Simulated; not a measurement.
# Te on Ta(100): change of the work function

Wanted: Δφ(θ) for Te/Ta(100), starting from the hollow site.

Main program and level: unnamed code; plane-wave DFT, RPBE, built-in PAW, in the first sound run; inputs show where later runs differ.

**1. The structure**

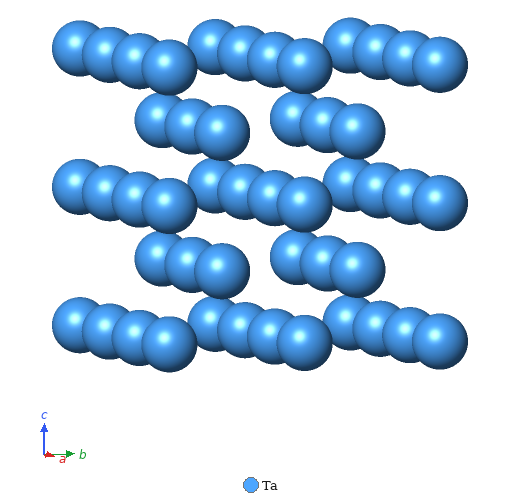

The starting structure, seen from the side, with the c axis up (tantalum blue). 3×2×1 cells are drawn. Some periodic images of atoms are drawn too.

The cell holds 5 atoms: 5 Ta. Cell: a = 3.310 Å, b = 3.310 Å, c = 24.620 Å, α = 90.0°, β = 90.0°, γ = 90.0°. Vacuum lies along c.

**2. The clean slab**

The bare slab comes first, as the zero from which every change is counted. The two lowest layers are held at bulk places and the upper ones relax. The dipole correction removes the false field that a one-sided slab makes across the periodic vacuum, so each face gets a flat vacuum level of its own.

The input, input.yaml:

```yaml
crystal:
  lattice:
    - [3.31, 0.0, 0.0]
    - [0.0, 3.31, 0.0]
    - [0.0, 0.0, 24.62]
  atoms:
    - { symbol: Ta, position: [0.0, 0.0, 0.3655564582] }
    - { symbol: Ta, position: [0.5, 0.5, 0.4327782291] }
    - { symbol: Ta, position: [0.0, 0.0, 0.5] }
    - { symbol: Ta, position: [0.5, 0.5, 0.5672217709] }
    - { symbol: Ta, position: [0.0, 0.0, 0.6344435418] }
kpoints:
  mp_grid: { grid: [9, 9, 1] }
hamiltonian:
  xc: rpbe
scf:
  occupations: { method: fermi_dirac, width: 0.1 }
  convergence: { dr2_threshold: 1.0e-08 }
efield:
  axis: 3
  dipole_correction: true
  ramp_position: 0.97
  ramp_width: 0.06
relax:
  f_tol: 0.02
  max_steps: 60
  constraints: [{ sites: [0, 1] }]
output:
  write_potential: true
  write_density: true
  volumetric_format: npy
```

Started as:

```console
$ dft run input.yaml --threads 4 --pin off --max-ram 12288MiB --backend cpu --events-out ev --progress --plain --runs-dir out
```

Numbers of over 12 decimals in the logs are rounded to 6 here.

The program printed:

```text
Engine: dft, aarch64-unknown-linux-gnu
Pseudopotentials: kind: paw
Pseudopotential: Ta, paw, valence charge 13, recommended cutoff 420 eV (normal), Ta.paw
Functional definition: RPBE
  parameter kappa = 0.804
  parameter beta = 0.066725
  exchange = rpbe_x(kappa = kappa, mu = beta*pi^2/3)
  correlation = pbe_c(beta = beta)
Crystal: 5 atoms, lattice volume = 269.739 Å³
Basis set: ecut = 420 eV, 5323 PW (Γ), exchange–correlation on 48×48×360 points (8 copies of the dense FFT grid, shifted against one another)
Bands: 39, of which v1, the nominal top of the filled ones, is band 33 counted from 1 (32 counted from 0)
Symmetry: 8 space group operations
k-points: 15 of 81
Non-local potential: Ta, projectors of the file, l = 0: 3, l = 1: 2, l = 2: 2, l = 3: 1
PAW form: soft (Blöchl's): semilocal exchange-correlation on the pseudo side does not see the compensation charge
PAW frozen core: Ta, regenerated for the run's functional, and the local potential with it (the file was generated under x = pbe(κ = 0.804, μ = 0.219515), c = pbe(β = 0.066725))
PAW one-centre angular grid: Ta, 590 points (default); XC on 64 Gauss nodes
Initial density: superposition of atomic densities (neutral atoms: chi_scale 0, normalization atom), corrected by the library's trained network
Initial wavefunctions: pseudopotential atomic-orbital guess
Functional: x = rpbe, c = pbe(β = 0.066725)
SCF iter   1: F=—  HF=-49720.703390 eV  |F-HF|=—  |Δ(HF+E_count)|=         —  Δρ=7.91e-3  dr2=2.35e0  ethr=1.77e-3  p=-0.000 e·Å  D=-5.18e-14 V/Å  ΔV_dip=0.00 eV  dr2_dipole=5.46e-8  V_vac-E_F(+/−)=3.96/3.96 eV  ⟨swp⟩=8.3  Hψ=2781  notcnv=0
efield: sawtooth ramp at fractional position 0.9700 (set: `efield.ramp_position`, or a place that a band, a saddle search or an elastic batch's reference lends), width 0.0600; the density the first Hamiltonian is built on has a dipole p = -0.000 e·Å; the dipole correction subtracts the counter field D = -5.18e-14 V/Å, which shifts the + side's vacuum level by +0.00 eV against the − side's; the planar-averaged density in the ramp window peaks in size at 2.5e-5 e/Å³
preconditioner: auto → LDOS  [metal: Δε(μ)=0.033 eV  Ē_g=3.342 eV  σ=0.100 eV  W_gap=0.08  n_scr=44 (ndim 8)  ℏωp=11.3 eV  f_vac=0.563  D(μ)=4.93/eV (n_scr^D=14)  β→1.0]
SCF iter   2: F=—  HF=-49720.637330 eV  |F-HF|=—  |Δ(HF+E_count)|=   6.61e-2  Δρ=4.55e-3  dr2=7.83e-1  ethr=1.77e-3  p=-0.000 e·Å  D=-7.91e-6 V/Å  ΔV_dip=0.00 eV  dr2_dipole=4.20e-9  V_vac-E_F(+/−)=3.71/3.71 eV  ⟨swp⟩=3.2  Hψ=883  notcnv=0
SCF iter   3: F=—  HF=-49720.612837 eV  |F-HF|=—  |Δ(HF+E_count)|=   2.45e-2  Δρ=7.13e-4  dr2=3.14e-3  ethr=1.20e-3  p=-0.000 e·Å  D=-8.21e-6 V/Å  ΔV_dip=0.00 eV  dr2_dipole=5.55e-10  V_vac-E_F(+/−)=3.80/3.80 eV  ⟨swp⟩=2.4  Hψ=670  notcnv=0
SCF iter   4: F=—  HF=-49720.614217 eV  |F-HF|=—  |Δ(HF+E_count)|=   1.38e-3  Δρ=2.87e-4  dr2=6.51e-4  ethr=4.83e-6  p=-0.000 e·Å  D=-2.55e-6 V/Å  ΔV_dip=0.00 eV  dr2_dipole=2.42e-10  V_vac-E_F(+/−)=3.80/3.80 eV  ⟨swp⟩=2.8  Hψ=860  notcnv=0
SCF iter   5: F=—  HF=-49720.614283 eV  |F-HF|=—  |Δ(HF+E_count)|=   6.65e-5  Δρ=8.62e-5  dr2=7.37e-5  ethr=1.00e-6  p=-0.000 e·Å  D=-1.52e-6 V/Å  ΔV_dip=0.00 eV  dr2_dipole=4.99e-11  V_vac-E_F(+/−)=3.81/3.81 eV  ⟨swp⟩=2.0  Hψ=773  notcnv=0
SCF iter   6: F=—  HF=-49720.614280 eV  |F-HF|=—  |Δ(HF+E_count)|=   2.64e-6  Δρ=2.54e-5  dr2=1.72e-5  ethr=1.13e-7  p=-0.000 e·Å  D=-7.03e-7 V/Å  ΔV_dip=0.00 eV  dr2_dipole=2.83e-11  V_vac-E_F(+/−)=3.82/3.82 eV  ⟨swp⟩=2.1  Hψ=795  notcnv=0
SCF iter   7: F=—  HF=-49720.614279 eV  |F-HF|=—  |Δ(HF+E_count)|=   1.82e-6  Δρ=9.80e-6  dr2=7.36e-7  ethr=2.64e-8  p=-0.000 e·Å  D=-6.77e-8 V/Å  ΔV_dip=0.00 eV  dr2_dipole=1.00e-12  V_vac-E_F(+/−)=3.82/3.82 eV  ⟨swp⟩=2.1  Hψ=772  notcnv=0
SCF iter   8: F=—  HF=-49720.614350 eV  |F-HF|=—  |Δ(HF+E_count)|=   7.15e-5  Δρ=2.55e-6  dr2=3.33e-8  ethr=1.13e-9  p=0.000 e·Å  D=3.36e-9 V/Å  ΔV_dip=-0.00 eV  dr2_dipole=1.02e-13  V_vac-E_F(+/−)=3.82/3.82 eV  ⟨swp⟩=2.5  Hψ=1045  notcnv=0
SCF iter   9: F=-49720.614350 eV  HF=-49720.614350 eV  |F-HF|=3.35e-9  |Δ(HF+E_count)|=   5.25e-8  Δρ=7.70e-7  dr2=4.61e-9  ethr=1.54e-11  p=0.000 e·Å  D=2.20e-9 V/Å  ΔV_dip=-0.00 eV  dr2_dipole=6.44e-14  V_vac-E_F(+/−)=3.82/3.82 eV  ⟨swp⟩=11.4  Hψ=4492  notcnv=0
SCF 1 converged in 9 iterations: F = -49720.614350 eV  dr2 = 4.61e-9
  greatest PAW one-centre occupation: 0.999 electrons in one spin orbital (limit 2), on the Ta atom at site 3 (counted from 0), in its partial waves of l = 0
relax step   1: F+E_penalty+E_count = -49720.61435008 eV  Δ(F+E_penalty+E_count) = +0.000e0 eV  max|allowed force component| = 1.437e0 eV/Å  Δτ_max = 0.0000 Å  (9 SCF iters, accepted)
Initial density: handed on by an earlier stage of this run
Initial wavefunctions: those handed on with the density
SCF iter   1: F=—  HF=-49720.981109 eV  |F-HF|=—  |Δ(HF+E_count)|=         —  Δρ=1.62e-2  dr2=8.08e0  ethr=3.10e-3  p=-0.000 e·Å  D=-1.82e-7 V/Å  ΔV_dip=0.00 eV  dr2_dipole=1.58e0  V_vac-E_F(+/−)=3.92/3.92 eV  ⟨swp⟩=6.7  Hψ=1731  notcnv=0
efield: sawtooth ramp at fractional position 0.9700 (set: `efield.ramp_position`, or a place that a band, a saddle search or an elastic batch's reference lends), width 0.0600; the density the first Hamiltonian is built on has a dipole p = -0.000 e·Å; the dipole correction subtracts the counter field D = -1.82e-7 V/Å, which shifts the + side's vacuum level by +0.00 eV against the − side's; the planar-averaged density in the ramp window peaks in size at 1.4e-6 e/Å³
preconditioner: auto → LDOS  [metal: Δε(μ)=0.038 eV  Ē_g=3.364 eV  σ=0.100 eV  W_gap=0.09  n_scr=44 (ndim 8)  ℏωp=11.3 eV  f_vac=0.567  D(μ)=5.02/eV (n_scr^D=14)  β→1.0]
SCF iter   2: F=—  HF=-49720.689292 eV  |F-HF|=—  |Δ(HF+E_count)|=   2.92e-1  Δρ=6.95e-3  dr2=7.40e-1  ethr=3.10e-3  p=0.010 e·Å  D=6.54e-3 V/Å  ΔV_dip=-0.16 eV  dr2_dipole=5.38e-3  V_vac-E_F(+/−)=3.72/3.88 eV  ⟨swp⟩=3.2  Hψ=1018  notcnv=0
SCF iter   3: F=—  HF=-49720.648213 eV  |F-HF|=—  |Δ(HF+E_count)|=   4.11e-2  Δρ=2.59e-3  dr2=1.11e-1  ethr=1.14e-3  p=0.010 e·Å  D=6.43e-3 V/Å  ΔV_dip=-0.16 eV  dr2_dipole=1.85e-3  V_vac-E_F(+/−)=3.69/3.85 eV  ⟨swp⟩=2.8  Hψ=898  notcnv=0
SCF iter   4: F=—  HF=-49720.638055 eV  |F-HF|=—  |Δ(HF+E_count)|=   1.02e-2  Δρ=3.85e-4  dr2=1.79e-3  ethr=1.70e-4  p=0.013 e·Å  D=8.49e-3 V/Å  ΔV_dip=-0.21 eV  dr2_dipole=1.07e-4  V_vac-E_F(+/−)=3.63/3.84 eV  ⟨swp⟩=2.3  Hψ=789  notcnv=0
[...]
SCF iter   3: F=—  HF=-49720.740309 eV  |F-HF|=—  |Δ(HF+E_count)|=   2.55e-2  Δρ=1.22e-3  dr2=3.70e-2  ethr=9.13e-4  p=0.015 e·Å  D=1.00e-2 V/Å  ΔV_dip=-0.25 eV  dr2_dipole=4.93e-3  V_vac-E_F(+/−)=3.59/3.84 eV  ⟨swp⟩=2.5  Hψ=790  notcnv=0
SCF iter   4: F=—  HF=-49720.737440 eV  |F-HF|=—  |Δ(HF+E_count)|=   2.87e-3  Δρ=2.04e-4  dr2=4.70e-4  ethr=5.70e-5  p=0.014 e·Å  D=9.33e-3 V/Å  ΔV_dip=-0.23 eV  dr2_dipole=4.41e-5  V_vac-E_F(+/−)=3.61/3.84 eV  ⟨swp⟩=2.0  Hψ=765  notcnv=0
SCF iter   5: F=—  HF=-49720.737335 eV  |F-HF|=—  |Δ(HF+E_count)|=   1.05e-4  Δρ=8.43e-5  dr2=8.19e-5  ethr=7.23e-7  p=0.012 e·Å  D=8.30e-3 V/Å  ΔV_dip=-0.20 eV  dr2_dipole=2.52e-6  V_vac-E_F(+/−)=3.63/3.84 eV  ⟨swp⟩=3.0  Hψ=944  notcnv=0
SCF iter   6: F=—  HF=-49720.737308 eV  |F-HF|=—  |Δ(HF+E_count)|=   2.72e-5  Δρ=2.62e-5  dr2=9.91e-6  ethr=1.26e-7  p=0.012 e·Å  D=7.81e-3 V/Å  ΔV_dip=-0.19 eV  dr2_dipole=2.71e-6  V_vac-E_F(+/−)=3.64/3.84 eV  ⟨swp⟩=2.1  Hψ=769  notcnv=0
SCF iter   7: F=—  HF=-49720.737384 eV  |F-HF|=—  |Δ(HF+E_count)|=   7.65e-5  Δρ=5.80e-6  dr2=2.70e-7  ethr=1.52e-8  p=0.011 e·Å  D=7.50e-3 V/Å  ΔV_dip=-0.18 eV  dr2_dipole=1.28e-8  V_vac-E_F(+/−)=3.65/3.84 eV  ⟨swp⟩=2.1  Hψ=807  notcnv=0
SCF iter   8: F=—  HF=-49720.737384 eV  |F-HF|=—  |Δ(HF+E_count)|=   1.99e-7  Δρ=2.51e-6  dr2=2.75e-8  ethr=4.16e-10  p=0.011 e·Å  D=7.45e-3 V/Å  ΔV_dip=-0.18 eV  dr2_dipole=1.25e-9  V_vac-E_F(+/−)=3.65/3.84 eV  ⟨swp⟩=2.5  Hψ=1092  notcnv=0
SCF iter   9: F=-49720.737385 eV  HF=-49720.737385 eV  |F-HF|=1.41e-9  |Δ(HF+E_count)|=   2.31e-8  Δρ=9.10e-7  dr2=5.96e-9  ethr=1.54e-11  p=0.011 e·Å  D=7.43e-3 V/Å  ΔV_dip=-0.18 eV  dr2_dipole=3.82e-10  V_vac-E_F(+/−)=3.65/3.84 eV  ⟨swp⟩=11.4  Hψ=4467  notcnv=0
SCF 3 converged in 9 iterations: F = -49720.737385 eV  dr2 = 5.96e-9
relax step   3: F+E_penalty+E_count = -49720.73738451 eV  Δ(F+E_penalty+E_count) = -9.968e-2 eV  max|allowed force component| = 7.030e-2 eV/Å  Δτ_max = 0.1163 Å  (9 SCF iters, accepted)
SCF iter   1: F=—  HF=-49720.738097 eV  |F-HF|=—  |Δ(HF+E_count)|=         —  Δρ=7.41e-4  dr2=2.04e-2  ethr=4.56e-4  p=0.011 e·Å  D=7.43e-3 V/Å  ΔV_dip=-0.18 eV  dr2_dipole=3.98e-3  V_vac-E_F(+/−)=3.65/3.84 eV  ⟨swp⟩=1.7  Hψ=854  notcnv=0
efield: sawtooth ramp at fractional position 0.9700 (set: `efield.ramp_position`, or a place that a band, a saddle search or an elastic batch's reference lends), width 0.0600; the density the first Hamiltonian is built on has a dipole p = 0.011 e·Å; the dipole correction subtracts the counter field D = 7.43e-3 V/Å, which shifts the + side's vacuum level by -0.18 eV against the − side's; the planar-averaged density in the ramp window peaks in size at 4.5e-6 e/Å³
preconditioner: auto → LDOS  [metal: Δε(μ)=0.017 eV  Ē_g=3.315 eV  σ=0.100 eV  W_gap=0.04  n_scr=44 (ndim 8)  ℏωp=11.3 eV  f_vac=0.566  D(μ)=4.89/eV (n_scr^D=14)  β→1.0]
SCF iter   2: F=—  HF=-49720.737769 eV  |F-HF|=—  |Δ(HF+E_count)|=   3.27e-4  Δρ=3.62e-4  dr2=4.17e-3  ethr=3.14e-5  p=0.011 e·Å  D=7.16e-3 V/Å  ΔV_dip=-0.18 eV  dr2_dipole=3.28e-5  V_vac-E_F(+/−)=3.66/3.84 eV  ⟨swp⟩=1.0  Hψ=705  notcnv=0
SCF iter   3: F=—  HF=-49720.737608 eV  |F-HF|=—  |Δ(HF+E_count)|=   1.61e-4  Δρ=1.07e-4  dr2=3.18e-4  ethr=6.41e-6  p=0.011 e·Å  D=7.47e-3 V/Å  ΔV_dip=-0.18 eV  dr2_dipole=3.98e-5  V_vac-E_F(+/−)=3.65/3.84 eV  ⟨swp⟩=2.0  Hψ=665  notcnv=0
SCF iter   4: F=—  HF=-49720.737594 eV  |F-HF|=—  |Δ(HF+E_count)|=   1.40e-5  Δρ=1.85e-5  dr2=4.55e-6  ethr=4.90e-7  p=0.011 e·Å  D=7.53e-3 V/Å  ΔV_dip=-0.19 eV  dr2_dipole=1.50e-7  V_vac-E_F(+/−)=3.65/3.84 eV  ⟨swp⟩=2.1  Hψ=769  notcnv=0
SCF iter   5: F=—  HF=-49720.737649 eV  |F-HF|=—  |Δ(HF+E_count)|=   5.47e-5  Δρ=6.86e-6  dr2=5.42e-7  ethr=7.01e-9  p=0.011 e·Å  D=7.60e-3 V/Å  ΔV_dip=-0.19 eV  dr2_dipole=1.33e-8  V_vac-E_F(+/−)=3.65/3.84 eV  ⟨swp⟩=2.9  Hψ=941  notcnv=0
SCF iter   6: F=—  HF=-49720.737649 eV  |F-HF|=—  |Δ(HF+E_count)|=   1.04e-7  Δρ=2.29e-6  dr2=8.29e-8  ethr=8.34e-10  p=0.011 e·Å  D=7.64e-3 V/Å  ΔV_dip=-0.19 eV  dr2_dipole=3.34e-8  V_vac-E_F(+/−)=3.65/3.84 eV  ⟨swp⟩=2.1  Hψ=767  notcnv=0
SCF iter   7: F=-49720.737649 eV  HF=-49720.737649 eV  |F-HF|=1.18e-9  |Δ(HF+E_count)|=   1.14e-8  Δρ=6.40e-7  dr2=3.17e-9  ethr=1.54e-11  p=0.011 e·Å  D=7.66e-3 V/Å  ΔV_dip=-0.19 eV  dr2_dipole=9.16e-10  V_vac-E_F(+/−)=3.65/3.84 eV  ⟨swp⟩=9.5  Hψ=4626  notcnv=0
SCF 4 converged in 7 iterations: F = -49720.737649 eV  dr2 = 3.17e-9
relax step   4: F+E_penalty+E_count = -49720.73764907 eV  Δ(F+E_penalty+E_count) = -2.646e-4 eV  max|allowed force component| = 6.443e-3 eV/Å  Δτ_max = 0.0100 Å  (7 SCF iters, accepted)
NSCF: frozen V_eff on 15 k-points
the band table was solved once a step of the walk had ended and its energy, with any forces and stress, was formed, with the checks that follow a solve (2662 applications of the Hamiltonian). They found nothing against the state; the energy, forces and stress were not computed again (output.eigenvalues in the input reference)
WARN: The output density's exchange-correlation potential varies sharply where the density is thin. Do not read a vacuum level from v_tot or v_xc, or from such a field of the output density. On a cell that repeats whose density bears no net charge and no dipole along the vacuum's axis use v_es (v_loc + v_h of the components); under efield.dipole_correction with no amplitude use v_es + v_field, which holds any externa [...]
SCF converged after 7 iterations
Free energy (F): -49720.737649 eV
Harris-Foulkes:  -49720.737649 eV  (|F-HF|=1.18e-9)
Internal energy: -49720.572836 eV  (E = F + TS)
E sigma→0 (E₀):  -49720.655243 eV
Entropy (-TS):   -0.164813 eV (-32.963 meV/atom)
Fermi energy:    4.026148 eV
Dipole field:    D = 0.007699 V/Å  (p = 0.011477 e·Å, saw-weighted, corrected)
Work function:   Φ+ = 3.6485 eV   Φ− = 3.8381 eV
Levels:          The Fermi level and band energies are counted from a zero that moves with the ramp; work functions are not
--- Per-component energies (eV) ---
  E_band       = -1492.615626
  E_kinetic    = 1819.091786
  E_local      = -66652.226504  (includes V_loc(G=0)·N_el)
  E_nonlocal   = 68.903331
  E_hartree    = 32420.715008
  E_xc         = -1087.981451
  E_vxc        = -1011.453062  (∫ρ·V_xc dr)
  E_paw        = -42042.891230  (= ΣΔE_a)
  E_vpaw       = -558.348088  (= ΣTr[D̂ρ^β])
  E_aug_tail   = 0.000727  (compensation charges beyond the density's cutoff)
  E_efield     = 0.000044  (sawtooth field / dipole correction)
  E_vefield    = -0.003229  (∫n·V_field dr)
  E_ewald      = 25753.954586
  E_core_change = -0.139133  (= ΣΔE_core)
  E_smearing   = -0.164813  (= −TS)
  E_closure    = -0.000000  (closes the sum)
  Σ components = -49720.737649   (vs F -49720.737649, Δ=0.00e0)
--- Forces (eV/Å), atoms counted from 1 ---
  atom   1  Ta    -0.00000000     0.00000000     1.16359862
  atom   2  Ta     0.00000000     0.00000000    -1.15722321
  atom   3  Ta     0.00000000     0.00000000     0.00297544
  atom   4  Ta    -0.00000000     0.00000000    -0.00291385
  atom   5  Ta     0.00000000     0.00000000    -0.00644254
  max |Σ_I F_I| component: 5.55e-6 eV/Å
--- Band table (eV; the first three rows and the last of 15) ---
  k-point 0: bands = [... 29 lower, 4.0449, 4.4675, 4.4675, 4.6687, 4.6687, 4.6830, 5.0663, 5.1491, ... 2 higher]
  k-point 1: bands = [... 29 lower, 3.9778, 4.0495, 4.2262, 4.2925, 4.6884, 4.7483, 4.8269, 5.0278, ... 2 higher]
  k-point 2: bands = [... 29 lower, 3.3869, 3.6126, 3.7918, 4.2423, 4.3329, 4.4898, 5.1222, 5.4147, ... 2 higher]
  k-point 14: bands = [... 29 lower, 2.7546, 2.8098, 3.6686, 3.8380, 5.6192, 5.7458, 5.9604, 5.9645, ... 2 higher]
--- Relaxed structure (4 steps of the walk, 4 accepted, 0 SCFs on fresh bases) ---
  F+E_penalty+E_count = -49720.73764907 eV   max|allowed force component| = 6.443e-3 eV/Å
  atoms:
    - { symbol: Ta, position: [0.0, 0.0, 0.3655564582] }
    - { symbol: Ta, position: [0.5, 0.5, 0.4327782291] }
    - { symbol: Ta, position: [0, 0.0, 0.501475] }
    - { symbol: Ta, position: [0.5, 0.5, 0.570892] }
    - { symbol: Ta, position: [0, 0.0, 0.630644] }
```

Run time: 12 s. Hardware: 4 threads of Arm Neoverse V2, shared host; peak memory 0.59 GiB; 45 s of CPU time.

The steps of the relaxation:

| step | energy less that of the first step (eV) | largest force component (eV/Å) |
| --- | --- | --- |
| 1 | 0.0000 | 1.4372 |
| 2 | -0.0234 | 1.6087 |
| 3 | -0.1230 | 0.0703 |
| 4 | -0.1233 | 0.0064 |

Forces are held to the 8 operations that the run works with; a distortion that breaks them can't arise in this run.

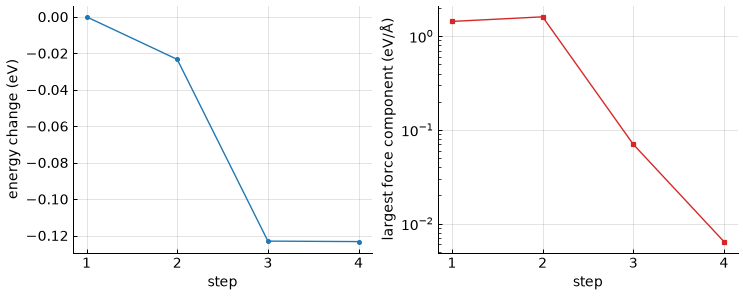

Energy and largest force along the relaxation.

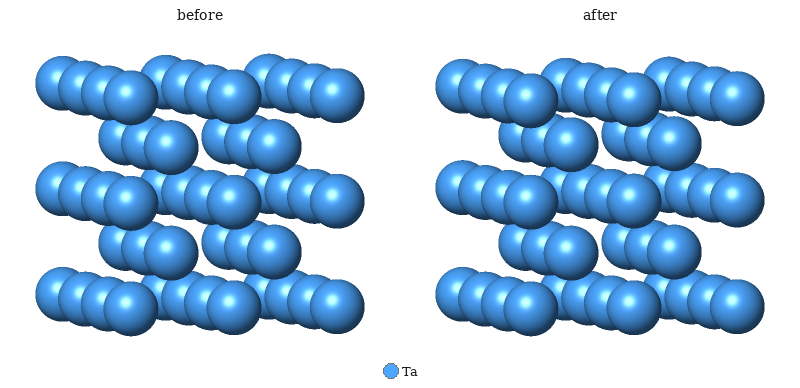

Before and after, at one scale.

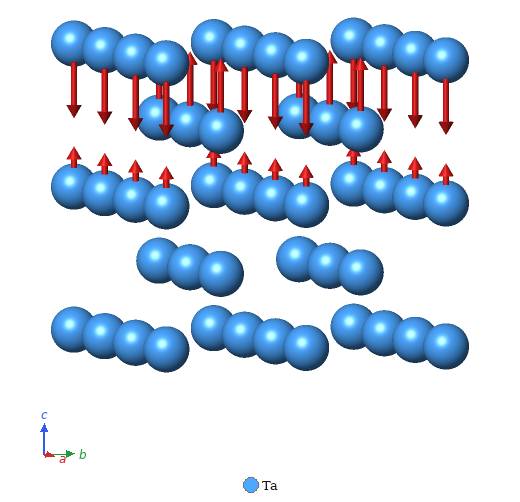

Displacements in the relaxation, exaggerated; the longest in the cell stands for 0.09 Å. 3×2×1 cells are drawn. Some periodic images of atoms are drawn too.

The atoms that moved most (Å):

| atom | dx | dy | dz | length |
| --- | --- | --- | --- | --- |
| Ta5 | 0.000 | 0.000 | -0.094 | 0.094 |
| Ta4 | 0.000 | 0.000 | 0.090 | 0.090 |
| Ta3 | 0.000 | 0.000 | 0.036 | 0.036 |

Final coordinates:

```xyz
5
Lattice="3.3100 0.0000 0.0000 0.0000 3.3100 0.0000 0.0000 0.0000 24.6200" Properties=species:S:1:pos:R:3
Ta    0.0000    0.0000    9.0000
Ta    1.6550    1.6550   10.6550
Ta    0.0000    0.0000   12.3463
Ta    1.6550    1.6550   14.0554
Ta    0.0000    0.0000   15.5265
```

Numbers from this step:

```yaml
energy_at_zero_smearing: -49720.6552 eV
work_function_upper_face: 3.649 eV
work_function_lower_face: 3.838 eV
dipole_along_the_normal: 0.01148 e·Å
step_between_the_vacuum_levels: -0.1896 eV
```

Running mean over 1.655 Å of the planar mean; the ramp of the sawtooth is left out. Table of electron's electrostatic potential energy less the Fermi level by z:

| z (Å) | electron's electrostatic potential energy less the Fermi level (eV) |
| --- | --- |
| 4 | 3.84 |
| 5 | 3.82 |
| 6 | 3.71 |
| 7 | 2.85 |
| 8 | -2.72 |
| 9 | -9.86 |
| 10 | -10.2 |
| 11 | -9.98 |
| 12 | -9.97 |
| 13 | -9.74 |
| 14 | -10.5 |
| 15 | -11.8 |
| 16 | -7.59 |
| 17 | 0.917 |
| 18 | 3.30 |
| 19 | 3.60 |
| 20 | 3.64 |
| 21 | 3.65 |

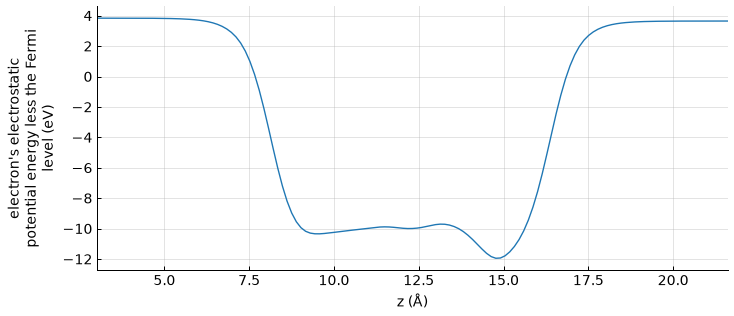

Electron's electrostatic potential energy less the Fermi level against z.

The relaxation took 4 steps and lowered the energy by 0.12 eV; the largest force on the free atoms ends at 0.0064 eV/Å.

The work function of the upper face is 3.65 eV.

(Part 1 of 6 ends here.)

[Logs are printed without paths, hosts, clocks, repeated set-up lines and the standing remarks that a program may print on its own settings, such as how far it seeks lower states.]

[Hosts, paths, dates, database ids (printed as entryN), source tags and the programs' standing remarks are cut or masked in the printed files.]

[Maps of the electrostatic potential energy from the program leave out the sawtooth potential of an applied field or a dipole correction, so their vacuum need not be flat; planar profiles and work functions include it.]
